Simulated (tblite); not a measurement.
## Geometry relaxation, with input and output: C4H13FOSi3

The run: geometry relaxation of C4H13FOSi3. Method and program: GFN2-xTB geometry optimisation, gas phase (tblite 0.8.0).

It belongs to a series of runs on one base structure; here: SiH2 inserted into a C-C bond.

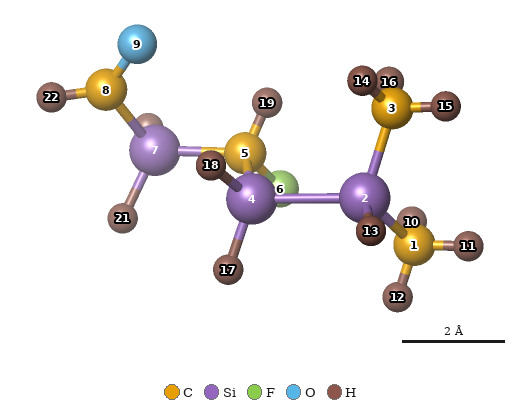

*The input geometry (ball-and-stick view, seen at an oblique angle; atoms are numbered from 1 in the order of the input).*

Bond lengths as drawn: C–F 1.38 Å, C–H 1.08 to 1.11 Å, C–O 1.22 Å, C–Si 1.84 to 1.88 Å, H–Si 1.48 to 1.50 Å and Si–Si 2.32 Å.

## The input
```
{"job": {"kind": "relax", "xc": "GFN2-xTB", "basis": "xTB"}, "charge": 0, "multiplicity": 1}
C     -2.808200     0.625900    -0.968800
Si    -1.874500     0.704300     0.611500
C     -2.107600    -0.832100     1.641400
Si     0.389300     0.919200     0.132800
C      0.923100    -0.599400    -0.756100
F      0.268100    -0.650100    -1.965800
Si     2.742100    -0.467300    -1.067400
C      3.732200    -0.702500     0.516400
O      3.211600    -1.318100     1.438500
H     -2.524700    -0.235400    -1.567900
H     -3.894300     0.543700    -0.778900
H     -2.660300     1.526500    -1.566600
H     -2.316700     1.887400     1.412900
H     -1.543100    -0.783400     2.568800
H     -3.175100    -0.946000     1.902300
H     -1.803900    -1.724200     1.108100
H      0.604400     2.149500    -0.661400
H      1.133900     1.087100     1.416400
H      0.677600    -1.513300    -0.217400
H      3.164300    -1.508200    -2.041900
H      3.110300     0.830400    -1.702300
H      4.741200    -0.283600     0.544300
```

The first line tells a small driver script what to run in tblite; the rest is the geometry in Å.

Launched with:
```bash
OMP_NUM_THREADS=1 python <driver script> task.json out
```

## The program's output
```
step      E/eV     max force
  0    -791.30069    2.863
  1    -791.53331    1.774
  2    -791.60005    1.356
  3    -791.63809    0.532
  4    -791.66824    0.530
  5    -791.69448    0.613
  6    -791.71352    0.375
  7    -791.72455    0.227
  8    -791.73542    0.328
  9    -791.74717    0.433
 10    -791.75634    0.341
 11    -791.76080    0.134
 12    -791.76333    0.153
 13    -791.76587    0.166
 14    -791.76847    0.186
 15    -791.77054    0.118
 16    -791.77206    0.108
 17    -791.77353    0.127
 18    -791.77514    0.131
 19    -791.77670    0.114
 20    -791.77806    0.096
 21    -791.77930    0.113
 22    -791.78052    0.107
 23    -791.78169    0.094
 24    -791.78270    0.089
 25    -791.78357    0.077
 26    -791.78439    0.075
 27    -791.78520    0.094
 28    -791.78599    0.089
 29    -791.78680    0.075
 30    -791.78761    0.078
 31    -791.78839    0.068
 32    -791.78908    0.070
 33    -791.78972    0.056
 34    -791.79028    0.063
 35    -791.79076    0.053
 36    -791.79113    0.048
 37    -791.79145    0.041
 38    -791.79176    0.039
 39    -791.79208    0.052
 40    -791.79238    0.053
 41    -791.79267    0.040
 42    -791.79297    0.047
 43    -791.79327    0.044
 44    -791.79358    0.040
 45    -791.79388    0.044
 46    -791.79421    0.054
 47    -791.79462    0.059
 48    -791.79517    0.064
 49    -791.79580    0.066
 50    -791.79645    0.065
 51    -791.79708    0.059
 52    -791.79769    0.056
 53    -791.79825    0.082
 54    -791.79868    0.084
 55    -791.79909    0.120
 56    -791.79952    0.063
 57    -791.79999    0.043
 58    -791.80025    0.045
 59    -791.80060    0.034
 60    -791.80085    0.034
 61    -791.80113    0.031
 62    -791.80133    0.062
 63    -791.80146    0.037
 64    -791.80160    0.034
 65    -791.80182    0.042
 66    -791.80202    0.048
 67    -791.80226    0.052
 68    -791.80246    0.043
 69    -791.80267    0.042
 70    -791.80297    0.056
 71    -791.80330    0.064
 72    -791.80354    0.037
 73    -791.80364    0.029
 74    -791.80369    0.056
 75    -791.80376    0.039
 76    -791.80392    0.024
 77    -791.80420    0.039
 78    -791.80448    0.033
 79    -791.80463    0.034
 80    -791.80470    0.020
 81    -791.80480    0.017
 82    -791.80487    0.022
 83    -791.80495    0.020
 84    -791.80500    0.012
 85    -791.80503    0.012
 86    -791.80506    0.013
 87    -791.80511    0.018
 88    -791.80516    0.021
 89    -791.80521    0.016
 90    -791.80525    0.016
 91    -791.80529    0.013
 92    -791.80533    0.015
 93    -791.80536    0.018
 94    -791.80537    0.007
```

## Trajectory as extended XYZ (Å, eV, eV/Å), 10 of the 95 frames kept, from step=0 to step=94
```
22
Properties=species:S:1:pos:R:3:forces:R:3 step=0 energy=-791.30069
C    -2.8082    0.6259   -0.9688   -1.4550   0.0060  -0.9940
Si   -1.8745    0.7043    0.6115    1.1610   1.0750   0.8800
C    -2.1076   -0.8321    1.6414   -0.8250  -0.4960   0.5780
Si    0.3893    0.9192    0.1328   -1.2490   1.9610   1.6700
C     0.9231   -0.5994   -0.7561    0.3870  -0.9120   0.0110
F     0.2681   -0.6501   -1.9658   -0.4510  -0.1950  -0.6550
Si    2.7421   -0.4673   -1.0674    1.3840   0.0600  -1.7160
C     3.7322   -0.7025    0.5164   -1.2070  -0.7370   0.8560
O     3.2116   -1.3181    1.4385    1.0850   0.7390  -0.6500
H    -2.5247   -0.2354   -1.5679    0.0080   0.0720  -0.0690
H    -3.8943    0.5437   -0.7789    0.4300   0.0210  -0.2090
H    -2.6603    1.5265   -1.5666   -0.0070  -0.1930   0.0220
H    -2.3167    1.8874    1.4129   -0.0110  -0.2610  -0.1660
H    -1.5431   -0.7834    2.5688   -0.0490  -0.0390  -0.0390
H    -3.1751   -0.9460    1.9023    0.5130  -0.1150  -0.0160
H    -1.8039   -1.7242    1.1081    0.0010  -0.1310  -0.0050
H     0.6044    2.1495   -0.6614    0.2370  -0.2970  -0.0090
H     1.1339    1.0871    1.4164    0.0370  -0.1300  -0.4920
H     0.6776   -1.5133   -0.2174   -0.1380  -0.1390   0.0270
H     3.1643   -1.5082   -2.0419   -0.0260   0.1330   0.2530
H     3.1103    0.8304   -1.7023   -0.1130  -0.2900   0.2660
H     4.7412   -0.2836    0.5443    0.2890  -0.1340   0.4550
22
Properties=species:S:1:pos:R:3:forces:R:3 step=10 energy=-791.75634
C    -2.8751    0.6339   -0.9911    0.1490   0.0080   0.1540
Si   -1.9118    0.7515    0.6572   -0.0430  -0.0490  -0.0590
C    -2.1530   -0.8508    1.6748    0.0640   0.1000  -0.0790
Si    0.3469    1.0013    0.2099   -0.0190   0.0410   0.0050
C     0.9634   -0.5544   -0.7680    0.0350   0.0780   0.0270
F     0.2174   -0.6550   -1.9531    0.0200   0.0620  -0.0400
Si    2.8225   -0.5046   -1.1805    0.0260   0.0000  -0.0140
C     3.7320   -0.7277    0.5057   -0.1210  -0.0510   0.1170
O     3.2445   -1.2859    1.4604    0.1430   0.1560  -0.2670
H    -2.5408   -0.2201   -1.5732   -0.0080  -0.0280   0.0190
H    -3.9429    0.5383   -0.8391   -0.1100  -0.0130   0.0060
H    -2.6997    1.5160   -1.5982   -0.0330   0.0530   0.0010
H    -2.4013    1.9096    1.4435   -0.0540  -0.1110  -0.0530
H    -1.5678   -0.8151    2.5893   -0.0220   0.0090   0.0200
H    -3.1887   -1.0098    1.9493   -0.0890  -0.0170   0.0300
H    -1.8239   -1.7245    1.1169   -0.0300   0.0240  -0.0150
H     0.6927    2.1293   -0.6728    0.0140  -0.0080   0.0500
H     1.2308    1.0861    1.3831    0.0030  -0.0040  -0.0750
H     0.7083   -1.4624   -0.2207    0.0430  -0.1130   0.1240
H     3.2350   -1.5784   -2.0926    0.0160   0.0710   0.0600
H     3.1431    0.8338   -1.6959    0.0990  -0.1230  -0.0140
H     4.7579   -0.3007    0.5944   -0.0800  -0.0880   0.0010
22
Properties=species:S:1:pos:R:3:forces:R:3 step=21 energy=-791.77930
C    -2.8904    0.6316   -0.9804   -0.0250   0.0010  -0.0120
Si   -1.9242    0.7464    0.6562    0.0340   0.0190   0.0110
C    -2.1724   -0.8479    1.6733   -0.0220   0.0040   0.0030
Si    0.3450    1.0167    0.2193    0.0020  -0.0290  -0.0030
C     0.9859   -0.5374   -0.7526   -0.0110   0.0000  -0.0330
F     0.2285   -0.6412   -1.9326    0.0070   0.0040  -0.0110
Si    2.8422   -0.4987   -1.1948   -0.0380  -0.0090  -0.0080
C     3.7308   -0.7273    0.4910    0.0330   0.0460  -0.0980
O     3.2288   -1.2692    1.4420    0.0150   0.0030   0.0530
H    -2.5531   -0.2195   -1.5673   -0.0340   0.0280  -0.0020
H    -3.9625    0.5283   -0.8247    0.0620  -0.0090  -0.0080
H    -2.7274    1.5232   -1.5811   -0.0340  -0.0320   0.0060
H    -2.4768    1.8735    1.4376    0.0150  -0.0020  -0.0040
H    -1.5900   -0.8101    2.5907   -0.0270  -0.0300  -0.0170
H    -3.2129   -1.0030    1.9496    0.0430   0.0040  -0.0200
H    -1.8479   -1.7211    1.1121   -0.0240   0.0000   0.0350
H     0.7070    2.1473   -0.6525   -0.0290   0.0030   0.0120
H     1.2573    1.0922    1.3674   -0.0230   0.0170   0.0340
H     0.7468   -1.4543   -0.1979    0.0670   0.0750  -0.0060
H     3.2624   -1.5854   -2.0823   -0.0170  -0.0140   0.0070
H     3.2453    0.7989   -1.7450   -0.0030  -0.0290   0.0000
H     4.7670   -0.3325    0.5710    0.0090  -0.0520   0.0620
22
Properties=species:S:1:pos:R:3:forces:R:3 step=31 energy=-791.78839
C    -2.9005    0.6279   -0.9767   -0.0380  -0.0140  -0.0060
Si   -1.9204    0.7377    0.6511    0.0370   0.0230   0.0160
C    -2.1871   -0.8511    1.6708   -0.0320  -0.0060  -0.0030
Si    0.3451    1.0274    0.2272    0.0270  -0.0270  -0.0240
C     1.0126   -0.5044   -0.7620    0.0210  -0.0220   0.0300
F     0.2402   -0.6378   -1.9295    0.0500   0.0210   0.0410
Si    2.8687   -0.4970   -1.2098   -0.0390   0.0100  -0.0360
C     3.7511   -0.7267    0.4800    0.0060  -0.0140  -0.0410
O     3.2179   -1.2338    1.4340   -0.0090   0.0100   0.0520
H    -2.5687   -0.2148   -1.5774   -0.0100   0.0180  -0.0070
H    -3.9650    0.5071   -0.7921    0.0040  -0.0100  -0.0340
H    -2.7688    1.5258   -1.5753   -0.0090  -0.0300   0.0240
H    -2.4862    1.8584    1.4303    0.0220   0.0260   0.0130
H    -1.6172   -0.8252    2.5963   -0.0200  -0.0060  -0.0320
H    -3.2340   -0.9814    1.9321    0.0160  -0.0290   0.0080
H    -1.8758   -1.7330    1.1164   -0.0110   0.0000   0.0190
H     0.6775    2.1766   -0.6287    0.0080   0.0240  -0.0010
H     1.2355    1.1081    1.3929   -0.0130   0.0040  -0.0120
H     0.8051   -1.4164   -0.1880   -0.0260   0.0180  -0.0130
H     3.2486   -1.6207   -2.0713   -0.0060   0.0080   0.0140
H     3.3055    0.7732   -1.7914    0.0020   0.0030  -0.0030
H     4.8054   -0.3894    0.5704    0.0180  -0.0070  -0.0050
22
Properties=species:S:1:pos:R:3:forces:R:3 step=42 energy=-791.79297
C    -2.9181    0.6180   -0.9722    0.0190   0.0010   0.0190
Si   -1.9224    0.7316    0.6485    0.0340   0.0060  -0.0100
C    -2.2084   -0.8575    1.6650    0.0090   0.0100  -0.0100
Si    0.3471    1.0381    0.2285    0.0120  -0.0020  -0.0050
C     1.0336   -0.4890   -0.7531   -0.0060   0.0310   0.0080
F     0.2713   -0.6186   -1.9272   -0.0190  -0.0020   0.0090
Si    2.8838   -0.4980   -1.2141   -0.0070   0.0030  -0.0010
C     3.7695   -0.7294    0.4727   -0.0020  -0.0310   0.0350
O     3.2177   -1.1840    1.4438    0.0210   0.0350  -0.0070
H    -2.5777   -0.2112   -1.5858    0.0200   0.0000  -0.0070
H    -3.9791    0.4768   -0.7898   -0.0280   0.0000   0.0140
H    -2.8020    1.5244   -1.5586   -0.0110   0.0070  -0.0160
H    -2.4520    1.8689    1.4325   -0.0120  -0.0140  -0.0060
H    -1.6411   -0.8330    2.5909   -0.0020  -0.0100   0.0090
H    -3.2548   -0.9868    1.9242   -0.0230   0.0070   0.0090
H    -1.9008   -1.7432    1.1156    0.0110   0.0010  -0.0100
H     0.6740    2.2014   -0.6158   -0.0010  -0.0340   0.0150
H     1.2218    1.1262    1.4063   -0.0150  -0.0010  -0.0280
H     0.8169   -1.3977   -0.1786   -0.0170  -0.0100  -0.0180
H     3.2359   -1.6379   -2.0658    0.0060   0.0060   0.0050
H     3.3337    0.7572   -1.8172   -0.0030   0.0040   0.0080
H     4.8406   -0.4459    0.5493    0.0130  -0.0080  -0.0140
22
Properties=species:S:1:pos:R:3:forces:R:3 step=52 energy=-791.79769
C    -2.9290    0.6132   -0.9669    0.0190  -0.0010   0.0140
Si   -1.9188    0.7301    0.6445    0.0340   0.0230  -0.0050
C    -2.2243   -0.8596    1.6547    0.0110   0.0040  -0.0090
Si    0.3511    1.0392    0.2322    0.0080   0.0390   0.0100
C     1.0301   -0.4873   -0.7517   -0.0050   0.0480   0.0280
F     0.2682   -0.5838   -1.9301    0.0300  -0.0320   0.0020
Si    2.8837   -0.4997   -1.1995    0.0160  -0.0180   0.0350
C     3.7989   -0.7313    0.4766    0.0020   0.0050  -0.0100
O     3.2562   -1.0750    1.4965   -0.0080   0.0300  -0.0460
H    -2.5670   -0.1974   -1.5928   -0.0020  -0.0130  -0.0150
H    -3.9817    0.4343   -0.7682   -0.0220  -0.0140  -0.0010
H    -2.8563    1.5263   -1.5495    0.0130   0.0230   0.0090
H    -2.4377    1.8672    1.4325   -0.0310   0.0120   0.0100
H    -1.6675   -0.8525    2.5868    0.0180   0.0150   0.0080
H    -3.2748   -0.9767    1.9038   -0.0240  -0.0050   0.0000
H    -1.9218   -1.7440    1.1008    0.0010  -0.0170  -0.0110
H     0.6887    2.1957   -0.6172   -0.0220  -0.0270   0.0070
H     1.2202    1.1440    1.4107   -0.0060  -0.0230  -0.0090
H     0.7922   -1.3993   -0.1912    0.0100  -0.0130  -0.0270
H     3.2384   -1.6364   -2.0542    0.0070  -0.0120   0.0000
H     3.3447    0.7503   -1.8088   -0.0260  -0.0070   0.0280
H     4.8959   -0.5470    0.4901   -0.0210  -0.0160  -0.0160
22
Properties=species:S:1:pos:R:3:forces:R:3 step=63 energy=-791.80146
C    -2.9350    0.6089   -0.9598   -0.0050   0.0120  -0.0090
Si   -1.9181    0.7364    0.6464    0.0080   0.0050  -0.0020
C    -2.2357   -0.8592    1.6430    0.0000   0.0020   0.0100
Si    0.3540    1.0432    0.2405   -0.0130  -0.0030  -0.0020
C     1.0339   -0.4820   -0.7456   -0.0040  -0.0120   0.0020
F     0.2908   -0.5662   -1.9377   -0.0070  -0.0170   0.0130
Si    2.8870   -0.5097   -1.1897    0.0110   0.0020   0.0160
C     3.8251   -0.7338    0.4688    0.0050   0.0310   0.0190
O     3.2864   -0.9496    1.5249    0.0030   0.0040  -0.0110
H    -2.5552   -0.1804   -1.6035   -0.0060   0.0120   0.0090
H    -3.9805    0.3936   -0.7517    0.0220   0.0010  -0.0220
H    -2.8958    1.5346   -1.5264   -0.0010   0.0000   0.0000
H    -2.4552    1.8671    1.4344    0.0000  -0.0030  -0.0020
H    -1.6832   -0.8604    2.5780    0.0040  -0.0040   0.0030
H    -3.2901   -0.9666    1.8846    0.0180  -0.0170   0.0040
H    -1.9380   -1.7431    1.0843   -0.0050   0.0070   0.0070
H     0.6835    2.1907   -0.6212   -0.0070   0.0060   0.0090
H     1.2220    1.1406    1.4187   -0.0040  -0.0050  -0.0050
H     0.7830   -1.3993   -0.1995   -0.0010  -0.0020  -0.0090
H     3.2429   -1.6485   -2.0408   -0.0010   0.0030  -0.0180
H     3.3335    0.7505   -1.7851    0.0030   0.0020  -0.0190
H     4.9343   -0.6564    0.4365   -0.0170  -0.0250   0.0050
22
Properties=species:S:1:pos:R:3:forces:R:3 step=73 energy=-791.80364
C    -2.9312    0.6193   -0.9642   -0.0020   0.0010  -0.0070
Si   -1.9271    0.7397    0.6510    0.0030  -0.0050  -0.0070
C    -2.2317   -0.8589    1.6474    0.0010  -0.0040   0.0010
Si    0.3457    1.0342    0.2410   -0.0040  -0.0060   0.0020
C     1.0315   -0.4920   -0.7437    0.0020   0.0000   0.0010
F     0.2930   -0.5910   -1.9372   -0.0120   0.0050   0.0110
Si    2.8863   -0.5057   -1.1866    0.0000   0.0010  -0.0080
C     3.8286   -0.7287    0.4714    0.0010   0.0170  -0.0230
O     3.2863   -0.8796    1.5365   -0.0170   0.0010   0.0210
H    -2.5359   -0.1590   -1.6113   -0.0010   0.0020  -0.0060
H    -3.9763    0.3896   -0.7724    0.0070   0.0010  -0.0030
H    -2.8969    1.5509   -1.5214    0.0060   0.0020   0.0050
H    -2.4725    1.8683    1.4355    0.0090  -0.0030   0.0050
H    -1.6720   -0.8607    2.5783    0.0060   0.0050  -0.0030
H    -3.2822   -0.9806    1.8973    0.0040   0.0010  -0.0030
H    -1.9295   -1.7364    1.0815   -0.0020  -0.0090   0.0070
H     0.6660    2.1917   -0.6112    0.0060  -0.0110  -0.0030
H     1.2191    1.1235    1.4151   -0.0090   0.0040   0.0030
H     0.7864   -1.4100   -0.1957    0.0040   0.0100   0.0090
H     3.2449   -1.6360   -2.0486    0.0030  -0.0080   0.0020
H     3.3170    0.7539   -1.7956    0.0090   0.0050   0.0090
H     4.9399   -0.7220    0.4318   -0.0130  -0.0060  -0.0130
22
Properties=species:S:1:pos:R:3:forces:R:3 step=84 energy=-791.80500
C    -2.9264    0.6262   -0.9723    0.0020  -0.0050   0.0000
Si   -1.9293    0.7322    0.6483   -0.0030   0.0000  -0.0050
C    -2.2268   -0.8649    1.6492    0.0010   0.0020  -0.0040
Si    0.3424    1.0297    0.2449    0.0040   0.0000  -0.0010
C     1.0293   -0.4952   -0.7397    0.0020   0.0000   0.0050
F     0.2758   -0.6050   -1.9224    0.0000   0.0000   0.0020
Si    2.8811   -0.5007   -1.1931   -0.0010  -0.0020  -0.0060
C     3.8183   -0.7235    0.4661    0.0060   0.0100   0.0010
O     3.2784   -0.8187    1.5391   -0.0040   0.0000  -0.0010
H    -2.5235   -0.1409   -1.6279    0.0060   0.0020  -0.0080
H    -3.9713    0.3882   -0.7924   -0.0040   0.0050   0.0090
H    -2.8923    1.5665   -1.5150    0.0030  -0.0040   0.0020
H    -2.4685    1.8591    1.4393   -0.0040  -0.0010   0.0010
H    -1.6607   -0.8564    2.5763    0.0000  -0.0080  -0.0030
H    -3.2750   -0.9889    1.9068   -0.0030   0.0030  -0.0020
H    -1.9251   -1.7453    1.0877    0.0020  -0.0040   0.0040
H     0.6649    2.1821   -0.6130    0.0070   0.0030   0.0020
H     1.2063    1.1201    1.4248    0.0020   0.0090  -0.0020
H     0.7969   -1.4106   -0.1824   -0.0030  -0.0040   0.0060
H     3.2490   -1.6333   -2.0487   -0.0050   0.0040  -0.0080
H     3.3180    0.7614   -1.7935   -0.0070  -0.0080   0.0010
H     4.9280   -0.7718    0.4169   -0.0020  -0.0030   0.0060
22
Properties=species:S:1:pos:R:3:forces:R:3 step=94 energy=-791.80537
C    -2.9223    0.6273   -0.9752    0.0000   0.0000   0.0000
Si   -1.9263    0.7279    0.6464   -0.0010   0.0030  -0.0030
C    -2.2244   -0.8690    1.6478    0.0000   0.0020  -0.0040
Si    0.3455    1.0318    0.2468    0.0040   0.0020   0.0010
C     1.0293   -0.4980   -0.7330    0.0000   0.0030   0.0020
F     0.2709   -0.6108   -1.9126   -0.0020  -0.0020   0.0020
Si    2.8784   -0.5032   -1.1959   -0.0010   0.0020   0.0000
C     3.8159   -0.7215    0.4641   -0.0030   0.0000   0.0040
O     3.2720   -0.7928    1.5371    0.0030  -0.0010  -0.0010
H    -2.5198   -0.1341   -1.6377    0.0060  -0.0010   0.0040
H    -3.9669    0.3884   -0.7947   -0.0030   0.0000   0.0030
H    -2.8891    1.5715   -1.5109    0.0000   0.0010  -0.0010
H    -2.4717    1.8511    1.4389    0.0010   0.0010   0.0000
H    -1.6581   -0.8605    2.5748   -0.0020  -0.0050  -0.0020
H    -3.2730   -0.9890    1.9057    0.0000  -0.0030   0.0000
H    -1.9250   -1.7516    1.0886    0.0000   0.0010  -0.0020
H     0.6735    2.1819   -0.6124   -0.0030  -0.0010  -0.0030
H     1.2058    1.1312    1.4281    0.0040   0.0000   0.0010
H     0.7978   -1.4112   -0.1717    0.0020   0.0010   0.0040
H     3.2434   -1.6309   -2.0589   -0.0030   0.0010   0.0020
H     3.3093    0.7612   -1.7950   -0.0020  -0.0020  -0.0030
H     4.9246   -0.7893    0.4189   -0.0030   0.0000  -0.0020
```

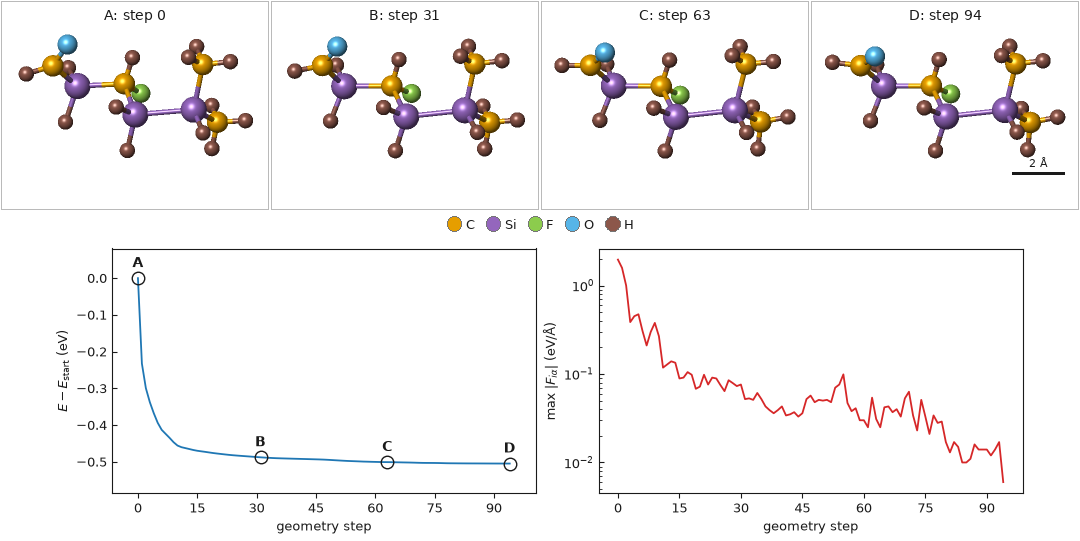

*Frames of the relaxation (ball-and-stick view, seen at a tilt) above the curves, on which the letters mark them (steps are counted from 0).*

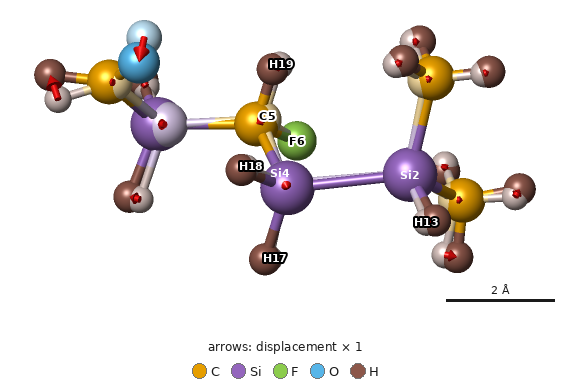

*Start (faint) and end (solid) with the displacements as red arrows, at true length (ball-and-stick view, seen at a tilt). The two geometries are laid on each other by the best rigid fit.*

The energy falls by 0.505 eV in 94 geometry steps. Largest force component: 2 eV/Å at the start, 0.006 eV/Å at the end. The atom that moves furthest after the best rigid fit is H22 (0.55 Å). By element the largest moves are H 0.55 Å, O 0.54 Å, Si 0.19 Å, C 0.15 Å, F 0.07 Å. Distances before and after: Si4–C5 1.839 → 1.941 Å, C1–Si2 1.837 → 1.906 Å, C5–Si7 1.850 → 1.906 Å, Si2–C3 1.864 → 1.908 Å. Among the angles that change: Si4–C5–Si7 107.9° → 117.8°, C5–Si4–H17 112.6° → 104.0°, Si2–Si4–H18 108.6° → 116.3°. (Atoms are counted from 1 in the order of the input.)

## Key numbers

- outcome: converged
- total energy: −791.8054 eV
- hardware: 1 CPU thread, shared host
- wall time: 0.92 s
- peak memory: 0.18 GiB

Hardware used: one thread of Arm Neoverse V2. The machine was shared with other jobs.
